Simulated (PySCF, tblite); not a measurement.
# C4H12BGeN: geometry, infrared bands and NMR shifts

Aim: predict the infrared bands and NMR shifts of C4H12BGeN (`CC#[N+][BH2-][C@@H](C)[GeH3]`).

Computed with tblite 0.8.0 and PySCF 2.14.0, with density-fitted response routines of our own, on a single molecule in the gas phase. Atoms count from 0, in the outputs and in this text.

### Step 1. The starting structure

19 atoms, charge 0, multiplicity 1; geometry from: force field or distance geometry start.

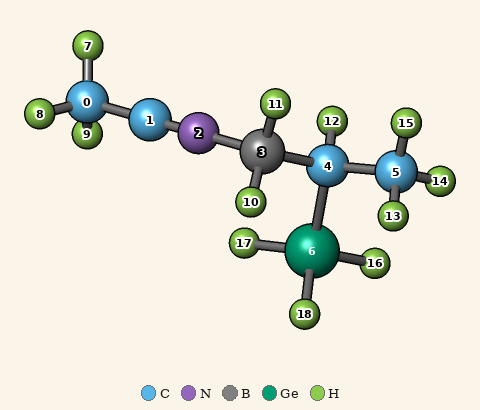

As it starts; carbon blue, nitrogen purple, boron grey, germanium teal, hydrogen green, atoms numbered.

### Step 2. Geometry optimisation with GFN2-xTB

Job settings and geometry (Å):

```
{"job": {"kind": "relax", "xc": "GFN2-xTB", "basis": "xTB"}, "charge": 0, "multiplicity": 1}
C      3.680500     0.403700     0.151800
C      2.300400    -0.014800     0.442500
N      1.232500    -0.358500     0.691400
B     -0.170100    -0.775300     0.980500
C     -1.136700    -0.447300    -0.250900
C     -2.517700    -1.083300    -0.078800
Ge    -1.325600     1.493000    -0.460300
H      4.188800    -0.374900    -0.436200
H      4.228800     0.568800     1.101900
H      3.641000     1.349400    -0.425000
H     -0.554400    -0.222600     1.967300
H     -0.177200    -1.959700     1.199900
H     -0.681300    -0.845500    -1.177100
H     -3.002500    -0.699300     0.840000
H     -3.158900    -0.839500    -0.949000
H     -2.424200    -2.186600     0.008600
H     -2.243800     1.797500    -1.663900
H      0.065800     2.121200    -0.693000
H     -1.955100     2.082800     0.837700
```

The run is started by

```
OMP_NUM_THREADS=1 python probes_run.py task.json out
```

The driver reads the jobs from task.json and runs them one after another.

Log:

```text
step      E/eV     max force
  0    -563.54462    1.359
  1    -563.58861    2.860
  2    -563.66243    0.683
  3    -563.69062    0.534
  4    -563.72937    0.374
  5    -563.74350    0.325
  6    -563.75925    0.260
  7    -563.76820    0.258
  8    -563.77635    0.207
  9    -563.78150    0.180
 10    -563.78497    0.138
 11    -563.78714    0.150
 12    -563.78869    0.102
 13    -563.78967    0.091
 14    -563.79028    0.071
 15    -563.79075    0.066
 16    -563.79127    0.066
 17    -563.79190    0.063
 18    -563.79256    0.070
 19    -563.79310    0.060
 20    -563.79354    0.058
 21    -563.79398    0.051
 22    -563.79449    0.058
 23    -563.79505    0.063
 24    -563.79553    0.051
 25    -563.79588    0.033
 26    -563.79615    0.039
 27    -563.79645    0.046
 28    -563.79679    0.049
 29    -563.79712    0.047
 30    -563.79740    0.040
 31    -563.79766    0.047
 32    -563.79792    0.043
 33    -563.79818    0.041
 34    -563.79834    0.024
 35    -563.79843    0.020
 36    -563.79849    0.020
 37    -563.79859    0.034
 38    -563.79873    0.044
 39    -563.79889    0.037
 40    -563.79902    0.025
 41    -563.79912    0.030
 42    -563.79924    0.033
 43    -563.79938    0.036
 44    -563.79953    0.027
 45    -563.79965    0.023
 46    -563.79975    0.024
 47    -563.79989    0.038
 48    -563.80008    0.044
 49    -563.80030    0.037
 50    -563.80047    0.026
 51    -563.80059    0.025
 52    -563.80073    0.038
 53    -563.80094    0.043
 54    -563.80120    0.041
 55    -563.80141    0.036
 56    -563.80154    0.026
 57    -563.80166    0.032
 58    -563.80183    0.038
 59    -563.80203    0.035
 60    -563.80219    0.033
 61    -563.80230    0.028
 62    -563.80241    0.032
 63    -563.80259    0.041
 64    -563.80283    0.047
 65    -563.80304    0.033
 66    -563.80316    0.020
 67    -563.80325    0.022
 68    -563.80337    0.031
 69    -563.80354    0.041
 70    -563.80373    0.039
 71    -563.80390    0.034
 72    -563.80406    0.033
 73    -563.80425    0.035
 74    -563.80446    0.042
 75    -563.80464    0.029
 76    -563.80475    0.023
 77    -563.80483    0.020
 78    -563.80489    0.022
 79    -563.80494    0.019
 80    -563.80497    0.012
 81    -563.80499    0.012
 82    -563.80500    0.009
```

Along the way: (not every step is listed)

```tsv
step	energy from step 0 (eV)	largest force (eV/Å)
0	0.0000	1.3587
1	-0.0440	2.8599
2	-0.1178	0.6830
3	-0.1460	0.5337
4	-0.1848	0.3743
5	-0.1989	0.3245
6	-0.2146	0.2601
7	-0.2236	0.2579
8	-0.2317	0.2073
14	-0.2457	0.0710
20	-0.2489	0.0583
26	-0.2515	0.0395
32	-0.2533	0.0427
38	-0.2541	0.0441
44	-0.2549	0.0266
50	-0.2559	0.0257
56	-0.2569	0.0256
62	-0.2578	0.0320
68	-0.2587	0.0313
74	-0.2598	0.0419
77	-0.2602	0.0201
78	-0.2603	0.0218
79	-0.2603	0.0189
80	-0.2604	0.0124
81	-0.2604	0.0121
82	-0.2604	0.0094
```

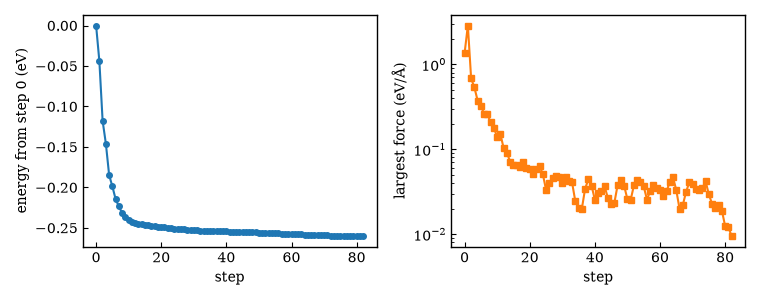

Energy and force, step by step.

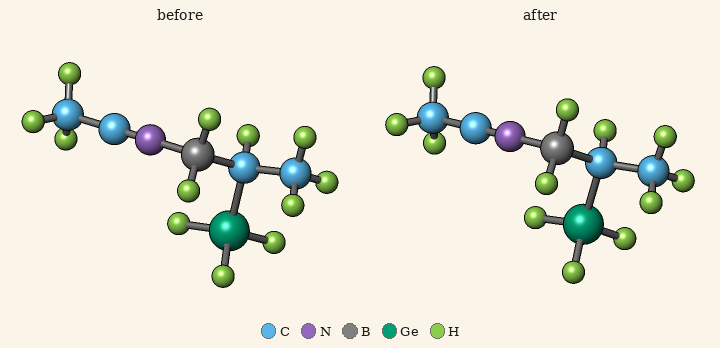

Before and after, at one scale.

Close pairs (by a distance rule), those that changed most:

```tsv
bond	before (Å)	after (Å)	change (Å)
Ge6–H18	1.559	1.500	-0.059
B3–C4	1.599	1.649	+0.049
C0–C1	1.471	1.430	-0.041
Ge6–H16	1.544	1.508	-0.037
Ge6–H17	1.544	1.514	-0.030
N2–B3	1.492	1.467	-0.025
C5–H15	1.111	1.089	-0.022
C0–H8	1.109	1.090	-0.019
```

The final coordinates are the input of the step that follows.

### Step 3. Infrared spectrum with GFN2-xTB

Job settings and geometry (Å):

```
{"job": {"kind": "ir", "xc": "GFN2-xTB", "basis": "xTB"}, "charge": 0, "multiplicity": 1}
C      3.478487     0.483228     0.115044
C      2.204034    -0.035634     0.504604
N      1.181392    -0.455342     0.821389
B     -0.176708    -0.937180     1.094506
C     -1.081660    -0.494328    -0.210734
C     -2.496364    -1.053924    -0.093894
Ge    -1.168151     1.464705    -0.474222
H      4.000829    -0.245576    -0.505414
H      4.079000     0.700069     0.998764
H      3.335066     1.402303    -0.454071
H     -0.522000    -0.400020     2.101523
H     -0.088672    -2.121730     1.202723
H     -0.628252    -0.909929    -1.119361
H     -2.981301    -0.677044     0.805011
H     -3.108594    -0.775387    -0.954996
H     -2.471189    -2.140686    -0.028882
H     -2.038409     1.866298    -1.637832
H      0.170231     2.105667    -0.775985
H     -1.697545     2.233760     0.699165
```

Log:

```text
mode    cm-1     km/mol
  1      32.7      3.81
  2      37.3      0.32
  3      55.5      3.85
  4     103.1      0.35
  5     147.2      1.56
  6     179.4      1.33
  7     212.8      0.60
  8     240.0      1.03
  9     272.9      0.82
 10     294.8      0.39
 11     327.4      0.04
 12     387.5      4.02
 13     459.6     46.69
 14     493.5     71.19
 15     548.5     38.78
 16     726.2      7.65
 17     785.4    142.62
 18     803.3    384.91
 19     821.8     79.37
 20     873.3    104.06
 21     876.7    116.34
 22     926.6      3.29
 23     990.7     20.07
 24    1001.1      6.01
 25    1008.5     12.48
 26    1024.2     13.19
 27    1058.6     95.12
 28    1080.8    107.58
 29    1085.0      9.42
 30    1163.9      9.09
 31    1175.1     17.97
 32    1273.4      4.31
 33    1368.5     29.49
 34    1411.1      0.46
 35    1413.2     13.53
 36    1414.1     14.13
 37    1496.8      0.70
 38    1510.0      1.61
 39    1866.2    284.83
 40    1965.1    576.16
 41    2025.2    484.34
 42    2377.8     44.83
 43    2419.9    176.29
 44    2434.6    204.94
 45    2874.0     81.83
 46    2955.3     67.20
 47    3002.3      0.86
 48    3003.4      1.58
 49    3005.1     59.71
 50    3008.6      2.52
 51    3015.3     35.10
```

The strongest bands and the atoms that carry them (share of the mass-weighted mode):

```tsv
cm⁻¹	km/mol	atoms
785	142.6	B3 19 %, H11 18 %, H18 14 %, H10 13 %
803	384.9	H17 22 %, H16 20 %, H18 17 %
877	116.3	H17 51 %, H18 23 %, H16 22 %
1866	284.8	H17 68 %, H16 22 %
1965	576.2	H16 67 %, H17 28 %
2025	484.3	H18 86 %
2420	176.3	H11 46 %, H10 45 %
2435	204.9	H10 46 %, H11 45 %
```

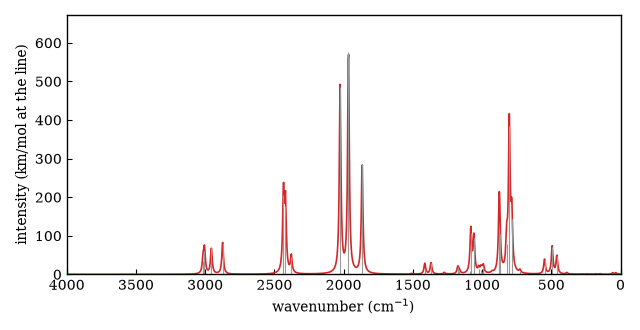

The infrared spectrum from these modes, unscaled. Lines are broadened to a width of 14 cm⁻¹ (Lorentzian).

### Step 4. Nuclear shieldings: PBE0/pcSseg-1

Settings changed since step 3:

```diff
@@ -1,2 +1,2 @@
-{"job": {"kind": "ir", "xc": "GFN2-xTB", "basis": "xTB"}, "charge": 0, "multiplicity": 1}
+{"job": {"kind": "nmr", "xc": "PBE0", "basis": "pcSseg-1"}, "charge": 0, "multiplicity": 1}
 C      3.478487     0.483228     0.115044
```

Level: GIAO PBE0/pcSseg-1 NMR shielding, non-relativistic, gas phase.

Log:

```text
coarse grid: 68104 points
cycle   1  E = -2315.2753781990  dE =  3.694e-02  |g| = 9.978e-01  |ddm| = 3.826e+00
cycle   2  E = -2314.9773838038  dE =  2.980e-01  |g| = 1.457e+00  |ddm| = 1.717e+00
cycle   3  E = -2315.3709165630  dE = -3.935e-01  |g| = 4.227e-01  |ddm| = 1.309e+00
cycle   4  E = -2315.4073671398  dE = -3.645e-02  |g| = 1.144e-01  |ddm| = 2.893e-01
cycle   5  E = -2315.4093484071  dE = -1.981e-03  |g| = 4.085e-02  |ddm| = 9.246e-02
cycle   6  E = -2315.4097630286  dE = -4.146e-04  |g| = 7.198e-03  |ddm| = 3.763e-02
cycle   7  E = -2315.4097722836  dE = -9.255e-06  |g| = 1.900e-03  |ddm| = 7.710e-03
final grid: 144536 points
cycle   8  E = -2315.4098223220  dE =  3.495e-07  |g| = 2.330e-03  |ddm| = 4.922e-03
cycle   9  E = -2315.4098203914  dE =  1.931e-06  |g| = 3.758e-03  |ddm| = 5.184e-03
cycle  10  E = -2315.4098235386  dE = -3.147e-06  |g| = 9.173e-04  |ddm| = 3.047e-03
cycle  11  E = -2315.4098237317  dE = -1.931e-07  |g| = 8.851e-05  |ddm| = 6.100e-04
cycle  12  E = -2315.4098237335  dE = -1.843e-09  |g| = 1.332e-05  |ddm| = 7.582e-05
cycle  13  E = -2315.4098237336  dE = -5.093e-11  |g| = 3.671e-06  |ddm| = 1.517e-05
converged SCF energy = -2315.4098237336

GIAO shielding tensors (ppm)
atom      isotropic    diamagn.    paramagn.     s11        s22        s33       span
  0 C      184.761     248.880     -64.119    176.513    177.164    200.605     24.092
  1 C       68.912     274.595    -205.684    -19.369    -16.211    242.316    261.685
  2 N       32.131     331.880    -299.749   -123.713   -114.470    334.578    458.291
  3 B      132.183     191.160     -58.977    118.510    132.425    145.614     27.104
  4 C      167.402     250.622     -83.219    158.975    163.992    179.240     20.264
  5 C      166.167     244.364     -78.197    151.168    160.572    186.762     35.594
  6 Ge    1561.732    2758.541   -1196.810   1442.770   1514.252   1728.173    285.403
  7 H       29.340      26.688       2.653     24.347     27.052     36.623     12.275
  8 H       29.353      25.010       4.343     24.329     26.812     36.917     12.588
  9 H       29.154      29.350      -0.197     23.664     28.403     35.394     11.729
 10 H       29.815      31.510      -1.695     26.878     29.813     32.753      5.874
 11 H       29.585      30.784      -1.199     25.485     30.222     33.046      7.561
 12 H       31.075      34.762      -3.687     27.377     29.417     36.430      9.053
 13 H       30.603      29.551       1.051     26.497     28.578     36.734     10.238
 14 H       30.294      29.213       1.082     24.702     28.567     37.613     12.911
 15 H       30.242      29.061       1.181     25.118     27.733     37.876     12.758
 16 H       28.276      31.230      -2.955     21.824     22.772     40.230     18.406
 17 H       28.317      33.289      -4.972     21.200     24.749     39.002     17.802
 18 H       28.452      31.492      -3.040     22.433     23.062     39.859     17.426
```

Wall time 75 s (1 thread of Arm Neoverse N1, shared host); peak memory 0.85 GiB.

Shifts follow as δ = σ(reference) − σ, with reference shieldings (ppm) from runs at the same level and on the same kind of geometry: 1H TMS 31.72, 13C TMS 186.9, 15N NH3 267.7, 11B BF3·OEt2 100.1, 73Ge GeMe4 1331. The references are single molecules in the gas phase, so shifts against H2O, NH3, PH3, H3PO4 or CFCl3 are not on the usual liquid scales and can be off by tens of ppm. Atoms listed in one row are averaged.

```tsv
atoms	environment	σ (ppm)	δ (ppm)
C1	nitrilium-type carbon	68.9	118.0
C5	methyl carbon	166.2	20.8
C4	sp3 CH bonded to B and Ge	167.4	19.5
C0	methyl carbon α to a nitrile	184.8	2.2
H16, H17, H18	hydrogen on a germanium bonded to C	28.35	3.37
H7, H8, H9	hydrogen on a methyl carbon α to a nitrile	29.28	2.43
H11	hydrogen on a boron bonded to C, N	29.58	2.13
H10	hydrogen on a boron bonded to C, N	29.81	1.90
H13, H14, H15	hydrogen on a methyl carbon	30.38	1.34
H12	hydrogen on an sp3 CH bonded to B and Ge	31.08	0.64
N2	donor nitrogen of a Lewis adduct	32.1	235.6
B3	boron bonded to C, N, 2 H	132.2	-32.1
Ge6	germanium bonded to C, 3 H	1562	-231
```

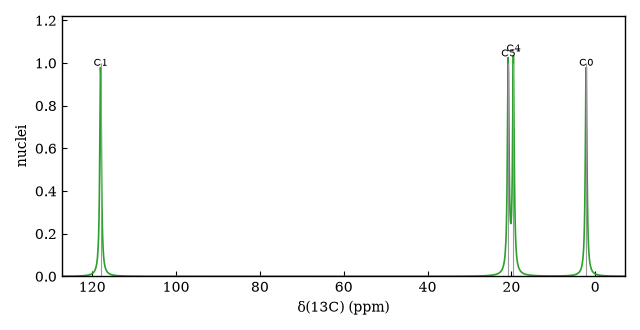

13C lines at the computed shifts, without couplings. Lines are broadened to a width of 0.46 ppm (Lorentzian).

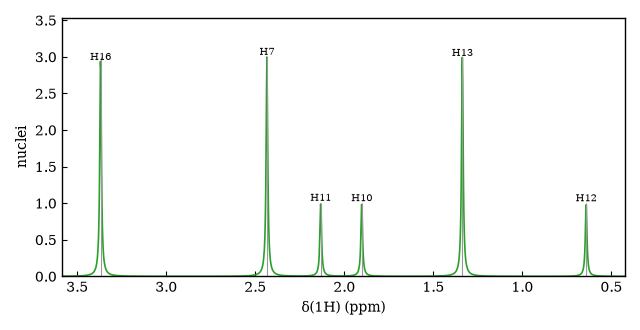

1H lines at the computed shifts, without couplings. Lines are broadened to a width of 0.01 ppm (Lorentzian).

Charges from the same density, by scheme (e):

```tsv
atoms	Mulliken	IAO	Hirshfeld	ESP fit
C0	-0.17	-0.46	-0.06	-0.58
C1	0.18	0.22	0.18	0.42
N2	-0.29	0.04	0.00	-0.15
B3	0.15	-0.26	-0.05	-0.13
C4	-0.68	-0.41	-0.15	0.21
C5	-0.21	-0.40	-0.12	-0.46
Ge6	0.22	0.44	0.26	0.09
```

Hirshfeld charges:

C0 -0.06; C1 0.18; N2 0.00; B3 -0.05; C4 -0.15; C5 -0.12; Ge6 0.26; H7 0.09; H8 0.09; H9 0.09; H10 -0.08; H11 -0.08; H12 0.01; H13 0.04; H14 0.03; H15 0.04; H16 -0.09; H17 -0.10; H18 -0.08

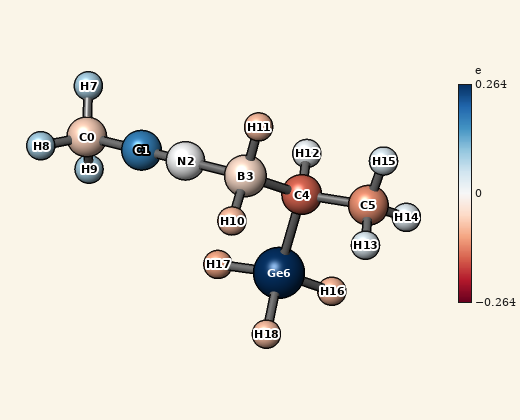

Hirshfeld charges, as colours on the atoms.

Mayer bond orders: C0–C1 1.05, C1–N2 2.61, N2–B3 0.72, B3–C4 0.82, C4–C5 1.04, C4–Ge6 0.97.

### Step 5. Results

| quantity | value |
| --- | --- |
| strongest single infrared mode (GFN2-xTB) | 1965 cm⁻¹, 576 km/mol |
| zero-point energy (GFN2-xTB) | 90.1 kcal/mol |
| 13C shifts against TMS (PBE0/pcSseg-1) | 118.0, 20.8, 19.5, 2.2 ppm |
| 1H shifts against TMS (PBE0/pcSseg-1, means over atoms taken as alike) | 3.37, 2.43, 2.13, 1.90, 1.34, 0.64 ppm |
| 15N shifts against NH3 (PBE0/pcSseg-1) | 235.6 ppm |
| 11B shifts against BF3·OEt2 (PBE0/pcSseg-1) | -32.1 ppm |
| 73Ge shifts against GeMe4 (PBE0/pcSseg-1) | -231 ppm |

What this shows: The optimisation took 82 steps and gained 0.260 eV; among the close pairs (by a distance rule), Ge6–H18 changed most, from 1.559 to 1.500 Å. No mode is imaginary among the 51: a minimum at this level. The strongest single mode, at 1965 cm⁻¹, moves mainly H16. Unscaled tight-binding wavenumbers are off by several per cent, some by more. Its intensities can rank the bands wrongly. At PBE0/pcSseg-1: The widest tensor belongs to N2: span 458 ppm, with a paramagnetic part of -300 ppm. Spin-orbit coupling is left out, which matters for shieldings and couplings at and beside the heavy atoms.
